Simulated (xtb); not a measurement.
# Geometry relaxation, with input and output: CH6AlBBr (charge −1) (part 1 of 3)

The run: geometry relaxation of CH6AlBBr, charge −1. Method and program: GFN1-xTB (xtb 6.7.1).

The geometry comes from this level: GFN2-xTB.

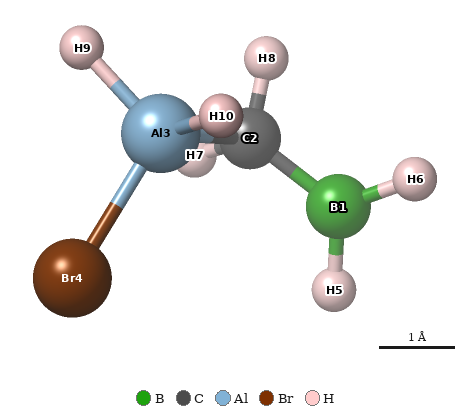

The structure as given in the input (ball-and-stick view, seen at a tilt; atoms are numbered from 1 in the order of the input). Sticks mark near contacts. Bond lengths as drawn: Al–Br 2.30 Å, Al–C 2.08 Å, Al–H 1.59 to 1.60 Å, B–C 1.51 Å, B–H 1.18 to 1.19 Å and C–H 1.10 Å.

**Input file (geo.gen)**
```
10 C
 B C Al Br H
   1  1     -1.31474000      0.99780000     -0.37893000
   2  2     -0.73266000     -0.15061000      0.40209000
   3  3      1.30770000     -0.48444000      0.14306000
   4  4      1.77164000     -1.32670000     -1.94923000
   5  5     -1.78948000      0.84057000     -1.45177000
   6  5     -1.29749000      2.10131000      0.05264000
   7  5     -1.13139000     -1.15016000      0.17391000
   8  5     -0.70518000     -0.03127000      1.49454000
   9  5      1.70011000     -1.61982000      1.19386000
  10  5      2.19150000      0.82332000      0.31983000
```

Command:
```bash
xtb geo.gen -o -c -1 --uhf 0 --gfn 1 --norestart > geo.out 2> xtb.err
```

**Output**
```
* xtb version 6.7.1
   ID    Z sym.   atoms
    1    5 B      1
    2    6 C      2
    3   13 Al     3
    4   35 Br     4
    5    1 H      5-10

           -------------------------------------------------
          |                Calculation Setup                |
           -------------------------------------------------

          program call               : xtb geo.gen -o -c -1 --uhf 0 --gfn 1 --norestart
          coordinate file            : geo.gen
          omp threads                :                     1

           -------------------------------------------------
          |                 G F N 1 - x T B                 |
           -------------------------------------------------

      * Hamiltonian:
        H0-scaling (s, p, d)           1.850000    2.250000    2.000000
        zeta-weighting                 0.000000
      * Dispersion:
        s8                             2.400000
        a1                             0.630000
        a2                             5.000000
        s9                             0.000000
      * Repulsion:
        kExp                           1.500000
        rExp                           1.000000
      * Coulomb:
        alpha                          2.000000
        third order                    atomic
        anisotropic                    false
      * Halogen bond correction:
        rad-scale                      1.300000
        damping                        0.440000

          ...................................................
          :                      SETUP                      :
          :.................................................:
          :  # basis functions                  40          :
          :  # atomic orbitals                  38          :
          :  # shells                           22          :
          :  # electrons                        24          :
          :  # halogen bonds                     0          :
          :  max. iterations                   250          :
          :  Hamiltonian                  GFN1-xTB          :
          :  restarted?                      false          :
          :  GBSA solvation                  false          :
          :  PC potential                    false          :
          :  electronic temp.          300.0000000     K    :
          :  accuracy                    1.0000000          :
          :  -> integral cutoff          0.2500000E+02      :
          :  -> integral neglect         0.1000000E-07      :
          :  -> SCF convergence          0.1000000E-05 Eh   :
          :  -> wf. convergence          0.2000000E-04 e    :
          :  Broyden damping             0.4000000          :
          :  net charge                         -1          :
          :  unpaired electrons                  0          :
          ...................................................

 iter      E             dE          RMSdq      gap      omega  full diag
   1    -10.0858256 -0.100858E+02  0.134E+01    0.21       0.0  T
   2     39.0503262  0.491362E+02  0.311E+01    0.28       1.0  T
   3    -12.2801179 -0.513304E+02  0.558E+00    4.03       1.0  T
   4    -12.1723685  0.107749E+00  0.392E+00    2.05       1.0  T
   5    -12.0871597  0.852088E-01  0.299E+00    0.67       1.0  T
   6    -12.1695027 -0.823431E-01  0.247E+00    1.21       1.0  T
   7    -12.2443787 -0.748760E-01  0.205E+00    2.29       1.0  T
   8    -12.2526381 -0.825941E-02  0.191E+00    2.47       1.0  T
   9    -12.2557071 -0.306895E-02  0.185E+00    2.54       1.0  T
  10    -12.2845969 -0.288898E-01  0.986E-01    3.44       1.0  T
  11    -12.2884902 -0.389335E-02  0.825E-01    3.63       1.0  T
  12    -12.2883697  0.120523E-03  0.795E-01    3.64       1.0  T
  13    -12.2957223 -0.735259E-02  0.479E-01    4.01       1.0  T
  14    -12.2991507 -0.342839E-02  0.158E-01    4.23       1.0  T
  15    -12.2995431 -0.392385E-03  0.754E-02    4.27       1.0  T
  16    -12.2996586 -0.115560E-03  0.184E-02    4.30       1.7  T
  17    -12.2996667 -0.803226E-05  0.161E-03    4.30      19.7  T
  18    -12.2996667 -0.299846E-08  0.623E-04    4.30      50.7  T
  19    -12.2996667  0.500518E-08  0.604E-04    4.30      52.4  T
  20    -12.2996667 -0.766478E-08  0.241E-04    4.30     131.5  T
  21    -12.2996667 -0.103589E-08  0.113E-04    4.30     279.5  T
  22    -12.2996667 -0.108193E-09  0.248E-05    4.30    1277.2  T

   *** convergence criteria satisfied after 22 iterations ***

         #    Occupation            Energy/Eh            Energy/eV
      -------------------------------------------------------------
         1        2.0000           -0.4992278             -13.5847
       ...           ...                  ...                  ...
         6        2.0000           -0.2795576              -7.6071
         7        2.0000           -0.2658085              -7.2330
         8        2.0000           -0.2566872              -6.9848
         9        2.0000           -0.2507587              -6.8235
        10        2.0000           -0.2447294              -6.6594
        11        2.0000           -0.2279957              -6.2041
        12        2.0000           -0.2169807              -5.9043 (HOMO)
        13                         -0.0588645              -1.6018 (LUMO)
        14                          0.0421727               1.1476
        15                          0.0633240               1.7231
        16                          0.0820122               2.2317
        17                          0.0910378               2.4773
       ...                                ...                  ...
        38                          1.2655762              34.4381
      -------------------------------------------------------------
                  HL-Gap            0.1581161 Eh            4.3026 eV
             Fermi-level           -0.1379226 Eh           -3.7531 eV

 SCC (total)                   0 d,  0 h,  0 min,  0.023 sec
 SCC setup                      ...        0 min,  0.000 sec (  0.436%)
 Dispersion                     ...        0 min,  0.000 sec (  0.180%)
 classical contributions        ...        0 min,  0.000 sec (  0.151%)
 integral evaluation            ...        0 min,  0.003 sec ( 12.922%)
 iterations                     ...        0 min,  0.011 sec ( 45.377%)
 molecular gradient             ...        0 min,  0.009 sec ( 40.186%)
 printout                       ...        0 min,  0.000 sec (  0.675%)

         :::::::::::::::::::::::::::::::::::::::::::::::::::::
         ::                     SUMMARY                     ::
         :::::::::::::::::::::::::::::::::::::::::::::::::::::
         :: total energy             -12.202911126106 Eh    ::
         :: gradient norm              0.038543749138 Eh/a0 ::
         :: HOMO-LUMO gap              4.302559297457 eV    ::
         ::.................................................::
         :: SCC energy               -12.299666669020 Eh    ::
         :: -> electrostatic           0.106332184958 Eh    ::
         :: repulsion energy           0.100086531287 Eh    ::
         :: dispersion energy         -0.003330988372 Eh    ::
         :: halogen bond corr.         0.000000000000 Eh    ::
         :: add. restraining           0.000000000000 Eh    ::
         :: total charge              -1.000000000000 e     ::
         :::::::::::::::::::::::::::::::::::::::::::::::::::::

      -----------------------------------------------------------
     |                   =====================                   |
     |                        A N C O P T                        |
     |                   =====================                   |
     |               Approximate Normal Coordinate               |
     |                Rational Function Optimizer                |
      -----------------------------------------------------------
      -----------------------------------------------------------
     |                   =====================                   |
     |                        A N C O P T                        |
     |                   =====================                   |
     |               Approximate Normal Coordinate               |
     |                Rational Function Optimizer                |
      -----------------------------------------------------------

          ...................................................
          :                      SETUP                      :
          :.................................................:
          :   optimization level            normal          :
          :   max. optcycles                   200          :
          :   ANC micro-cycles                  20          :
          :   degrees of freedom                24          :
          :.................................................:
          :   RF solver                   davidson          :
          :   write xtbopt.log                true          :
          :   linear?                        false          :
          :   energy convergence         0.5000000E-05 Eh   :
          :   grad. convergence          0.1000000E-02 Eh/α :
          :   maxmium RF displ.          1.0000000          :
          :   Hlow (freq-cutoff)         0.1000000E-01      :
          :   Hmax (freq-cutoff)         5.0000000          :
          :   S6 in model hess.         20.0000000          :
          ...................................................

generating ANC from exact Hessian ...
Using Lindh-Hessian (1995)
 Shifting diagonal of input Hessian by    9.5908442574473736E-003
 Lowest  eigenvalues of input Hessian
    0.000000    0.000000    0.000000    0.000000    0.000000    0.000000
    0.010000    0.010772    0.011290    0.011948    0.012519    0.013786
    0.015348    0.016885    0.024577    0.030323    0.041597    0.054231
 Highest eigenvalues
    0.348926    0.410659    0.675430    0.836056    1.055938    1.217559

........................................................................
.............................. CYCLE    1 ..............................
........................................................................

 iter      E             dE          RMSdq      gap      omega  full diag
   1    -12.2996667 -0.122997E+02  0.910E-06    4.30       0.0  T
   2    -12.2996667 -0.132161E-11  0.806E-06    4.30    3925.8  T
   3    -12.2996667 -0.113687E-12  0.495E-06    4.30    6386.8  T
     SCC iter.                  ...        0 min,  0.001 sec
     gradient                   ...        0 min,  0.006 sec
 * total energy  :   -12.2029111 Eh     change       -0.1279155E-10 Eh
   gradient norm :     0.0385433 Eh/α   predicted     0.0000000E+00 (-100.00%)
   displ. norm   :     0.3453128 α      lambda       -0.7050185E-02
   maximum displ.:     0.1471579 α      in ANC's #15, #12, #6, ...

........................................................................
.............................. CYCLE    2 ..............................
........................................................................

 iter      E             dE          RMSdq      gap      omega  full diag
   1    -12.2918325 -0.122918E+02  0.288E-01    4.40       0.0  T
   2    -12.2929893 -0.115677E-02  0.128E-01    4.35       1.0  T
   3    -12.2931461 -0.156832E-03  0.517E-02    4.38       1.0  T
   4    -12.2931473 -0.119404E-05  0.977E-03    4.38       3.2  T
   5    -12.2931475 -0.219823E-06  0.249E-03    4.38      12.7  T
   6    -12.2931476 -0.230585E-07  0.306E-04    4.38     103.2  T
   7    -12.2931476 -0.172551E-08  0.572E-05    4.38     552.8  T
   8    -12.2931476 -0.360760E-10  0.200E-05    4.38    1579.6  T
     SCC iter.                  ...        0 min,  0.003 sec
     gradient                   ...        0 min,  0.006 sec
 * total energy  :   -12.2036973 Eh     change       -0.7861502E-03 Eh
   gradient norm :     0.0259014 Eh/α   predicted    -0.3945431E-02 ( 401.87%)
   displ. norm   :     0.1438325 α      lambda       -0.2623949E-02
   maximum displ.:     0.0687102 α      in ANC's #5, #15, #12, ...

........................................................................
.............................. CYCLE    3 ..............................
........................................................................
```

The xtb run behind this (10 atoms in its input) took 0.22 s of wall time on one thread of Intel Xeon Platinum 8259CL (Skylake/Cascade Lake). The host was shared with other jobs.
